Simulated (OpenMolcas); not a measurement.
**A workflow on SF (Monosulfur monofluoride)**

We compute the energy (doublet SF, ROHF/ANO-R0), then the energy (doublet SF, CASSCF(9,6)/ANO-R1), then the energy (doublet SF, CASPT2(9,6)/ANO-R1), then the energy (quartet SF, CASPT2(9,6)/ANO-R1) of FS. 

Program for the calculation: OpenMolcas 26.06.

## Step 1: The structure to begin with

The species is SF (2 atoms), meant as a doublet with charge 0. SMILES: `F[S]`. The coordinates come from a GFN2-xTB relaxation.

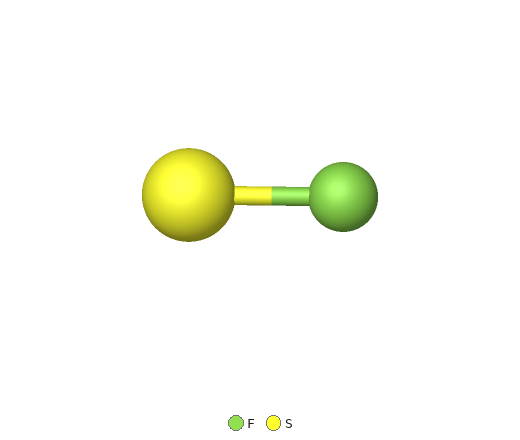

Viewed from a chosen angle; fluorine green, sulfur yellow.

## Step 2: A single-point energy at ROHF/ANO-R0 (sfX2C) (run 1)

Input file step1.inp:

```
* FS Hartree-Fock
&GATEWAY
Coord
2
angstrom
F        0.000000       0.000000       0.000000
S        0.000000       0.000000       1.626530
Basis=ANO-R0
Group=NoSym
&SEWARD
&SCF
UHF
Spin=2
PrOrbitals=0
&RASSCF
FileOrb=$Project.UnaOrb
Spin=2
Nactel=1 0 0
Inactive=12
Ras2=1
OutOrbitals=Canonical
OrbListing=Nothing
```

Launch:

```sh
$ export MOLCAS_MEM=1860
$ pymolcas step1.inp > step1.log
```

Output:

```text
--- Start Module: gateway ---
[...]
--- Stop Module: gateway /rc=_RC_ALL_IS_WELL_ ---
[...]
      Basis functions           14
[...]
--- Start Module: scf ---
[...]
       Convergence after  12 Iterations
[...]
::    Total SCF energy                               -497.9648859373
[...]
      Total spin, S                                     0.5033618606
[...]
--- Stop Module: scf /rc=_RC_ALL_IS_WELL_ ---
[...]
--- Start Module: rasscf ---
[...]
      Number of active orbitals                  1
[...]
      Spin quantum number                      0.5
[...]
      Active orbitals                            1
[...]
      Number of CSFs                             1
[...]
      Number of root(s) required                 1
[...]
      Convergence after  8 iterations
[...]
      printout of CI-coefficients larger than  0.05 for root  1
      energy=    -497.964275
      conf/sym  1     Coeff  Weight
             1  u   1.00000 1.00000
      Natural orbitals and occupation numbers for root  1
      sym 1:   1.000000
      ************************************************************************************************************************
      *                                                    Final results                                                     *
[...]
::    RASSCF root number  1 Total energy:   -497.96427509
[...]
      Total electronic charge=   25.000000
      Total            charge=   -0.000000
[...]
      Dipole Moment (debye):
      Origin of the operator (angstrom)=    0.0000    0.0000    1.0203
                   X=  3.6714E-13               Y=  3.6916E-13               Z=  2.3714E-01           Total=  2.3714E-01
      Quadrupole Moment (debye*angstrom):
[...]
--- Stop Module: rasscf /rc=_RC_ALL_IS_WELL_ ---
[...]
```

It took 4.8 s on 1 thread of AMD EPYC 7R43 (Zen 3), shared host; peak memory 0.37 GiB.

## Step 3: The energy at CASSCF(9,6)/ANO-R1 (sfX2C, RICD fitting) (run 2)

Input file step2.input:

```
* FS CASSCF
&GATEWAY
Coord
2
angstrom
F        0.000000       0.000000       0.000000
S        0.000000       0.000000       1.626530
Basis=ANO-R0
Group=NoSym
&SEWARD
&RASSCF
FileOrb=$CurrDir/step1.RasOrb
Spin=2
Nactel=9 0 0
Inactive=8
Ras2=6
OrbListing=Nothing
>>> COPY $Project.RunFile RUNFIL1
>>> COPY $Project.RasOrb INPORB
&GATEWAY
Coord
2
angstrom
F        0.000000       0.000000       0.000000
S        0.000000       0.000000       1.626530
Basis=ANO-R1
Group=NoSym
RICD
&SEWARD
>>> COPY $Project.RunFile RUNFIL2
&EXPBAS
&RASSCF
FileOrb=$Project.ExpOrb
Spin=2
Nactel=9 0 0
Inactive=8
Ras2=6
OrbListing=Nothing
OrbAppear=Compact
```

Launch:

```sh
$ export MOLCAS_MEM=1860
$ pymolcas step2.input > step2.log
```

Output:

```text
--- Start Module: gateway ---
[...]
--- Stop Module: gateway /rc=_RC_ALL_IS_WELL_ ---
[...]
      Basis functions           14
[...]
      Number of active orbitals                  6
[...]
      Spin quantum number                      0.5
[...]
      Active orbitals                            6
[...]
      Number of CSFs                            70
[...]
      Number of root(s) required                 1
[...]
      Convergence after  9 iterations
[...]
      printout of CI-coefficients larger than  0.05 for root  1
      energy=    -498.017682
      conf/sym  111111     Coeff  Weight
             1  2222u0  -0.97395 0.94858
            37  2202u2  -0.14940 0.02232
            39  2ud22u  -0.09516 0.00905
            54  2uu22d  -0.12073 0.01458
      Natural orbitals and occupation numbers for root  1
      sym 1:   1.999520   1.972648   1.926210   1.996820   1.026357   0.078445
      ************************************************************************************************************************
      *                                                    Final results                                                     *
[...]
::    RASSCF root number  1 Total energy:   -498.01768245
[...]
      Basis functions           32
[...]
--- Start Module: expbas ---
[...]
--- Stop Module: expbas /rc=_RC_ALL_IS_WELL_ ---
--- Start Module: rasscf ---
[...]
      Convergence after 14 iterations
[...]
      Natural orbitals and occupation numbers for root  1
      sym 1:   1.999673   1.992771   1.963204   1.999469   1.006782   0.038100
      ************************************************************************************************************************
      *                                                    Final results                                                     *
[...]
::    RASSCF root number  1 Total energy:   -498.15427741
[...]
      Total electronic charge=   25.000000
      Total            charge=   -0.000000
[...]
      Dipole Moment (debye):
      Origin of the operator (angstrom)=    0.0000    0.0000    1.0203
                   X= -9.5929E-07               Y=  1.7413E-07               Z=  1.0952E+00           Total=  1.0952E+00
      Quadrupole Moment (debye*angstrom):
[...]
--- Stop Module: rasscf /rc=_RC_ALL_IS_WELL_ ---
[...]
```

It took 8.1 s on 1 thread of AMD EPYC 7R43 (Zen 3), shared host; peak memory 0.37 GiB.

Run 3 isn't shown in full; the table further down has it.

## Step 4: The quartet: the energy at CASPT2(9,6)/ANO-R1 (sfX2C, RICD fitting, ipea shift 0.25 Eh, pt2 variant SS) (run 4)

Input file step4.input:

```
* FS CASPT2
&GATEWAY
Coord
2
angstrom
F        0.000000       0.000000       0.000000
S        0.000000       0.000000       1.626530
Basis=ANO-R1
Group=NoSym
RICD
&SEWARD
&RASSCF
FileOrb=$CurrDir/step2.RasOrb
Spin=4
Nactel=9 0 0
Inactive=8
Ras2=6
OrbListing=Nothing
OrbAppear=Compact
&CASPT2
Imaginary=0.2
```

Launch:

```sh
$ export MOLCAS_MEM=1860
$ pymolcas step4.input > step4.log
```

Output:

```text
--- Start Module: gateway ---
[...]
--- Stop Module: gateway /rc=_RC_ALL_IS_WELL_ ---
[...]
      Basis functions           32
[...]
--- Start Module: rasscf ---
[...]
      Number of active orbitals                  6
[...]
      Spin quantum number                      1.5
[...]
      Active orbitals                            6
[...]
      Number of CSFs                            20
[...]
      Number of root(s) required                 1
[...]
      Convergence after 14 iterations
[...]
      printout of CI-coefficients larger than  0.05 for root  1
      energy=    -498.039866
      conf/sym  111111     Coeff  Weight
             1  222uuu   0.99480 0.98963
            13  2uuu22   0.06213 0.00386
            15  u2u2u2  -0.06213 0.00386
      Natural orbitals and occupation numbers for root  1
      sym 1:   1.993491   1.993491   1.991778   1.006509   1.006509   1.008222
      ************************************************************************************************************************
      *                                                    Final results                                                     *
[...]
::    RASSCF root number  1 Total energy:   -498.03986619
[...]
      Total electronic charge=   25.000000
      Total            charge=   -0.000000
[...]
      Dipole Moment (debye):
      Origin of the operator (angstrom)=    0.0000    0.0000    1.0203
                   X= -2.3984E-06               Y=  4.2034E-07               Z=  1.4612E+00           Total=  1.4612E+00
      Quadrupole Moment (debye*angstrom):
[...]
--- Stop Module: rasscf /rc=_RC_ALL_IS_WELL_ ---
[...]
--- Start Module: caspt2 ---
[...]
      E2 (Variational):          -0.2884719647
      Total energy:            -498.3283381565
[...]
      Reference weight:           0.91844
[...]
::    CASPT2 Root  1     Total energy:   -498.32833816
[...]
--- Stop Module: caspt2 /rc=_RC_ALL_IS_WELL_ ---
[...]
```

It took 5.4 s on 1 thread of AMD EPYC 7R43 (Zen 3), shared host; peak memory 0.085 GiB.

## Step 5: Overview of the runs

| run | level | integral approximation | active rule | partner | energy (Eh) | dipole moment (D) of the reference | wall time |
| --- | --- | --- | --- | --- | --- | --- | --- |
| 1 | ROHF/ANO-R0 (sfX2C) | none | – | base | -497.964275 | 0.24 | 4.8 s |
| 2 | CASSCF(9,6)/ANO-R1 (sfX2C, RICD fitting) | RICD | frontier window | base | -498.154277 | 1.10 | 8.1 s |
| 3 | CASPT2(9,6)/ANO-R1 (sfX2C, RICD fitting, ipea shift 0.25 Eh, pt2 variant SS) | RICD | frontier window | base | -498.416224 | 1.08 | 8.7 s |
| 4 | CASPT2(9,6)/ANO-R1 (sfX2C, RICD fitting, ipea shift 0.25 Eh, pt2 variant SS) | RICD | frontier window | other spin | -498.328338 | 1.46 | 5.4 s |

## Step 6: Summary of results

| quantity | value |
| --- | --- |
| quartet: total energy | -498.32834 Eh |
| quartet: dipole moment (CASSCF density) | 1.46 D |
| vertical energy of the quartet above the doublet | 2.391 eV |

At this shape the quartet lies 2.39 eV (231 kJ/mol) above the doublet. In run 1 the basis is minimal, so the values are rough. All runs together took 27 s, the longest 8.7 s.
